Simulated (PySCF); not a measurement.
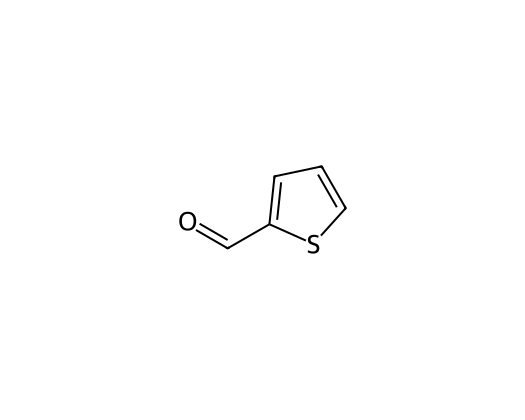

The drawing above gives the connectivity. Computed geometry: PBE0-D3(BJ)/def2-SVP optimisation. No frequency run is at hand to confirm it as a minimum.

What does the molecule look like in three dimensions?

The molecule is C₅H₄OS. Its SMILES string is `O=Cc1cccs1`. Independent rings (smallest set): 1 of 5 members, 1 of them aromatic. Among its groups: aldehyde. This geometry has Cs symmetry. All atoms lie on one plane. Coordination: 5 C trigonal planar; 1 S bent.

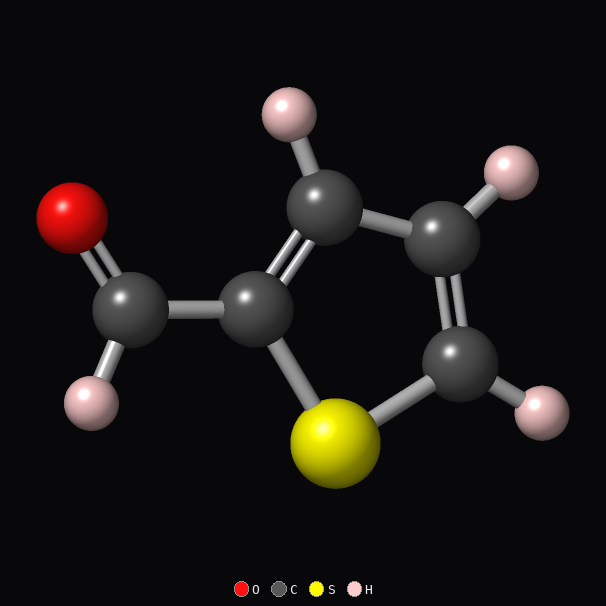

The PBE0-D3(BJ)/def2-SVP geometry optimisation behind this (11 atoms in its input) took 21 s of wall time on one thread (processor not recorded).
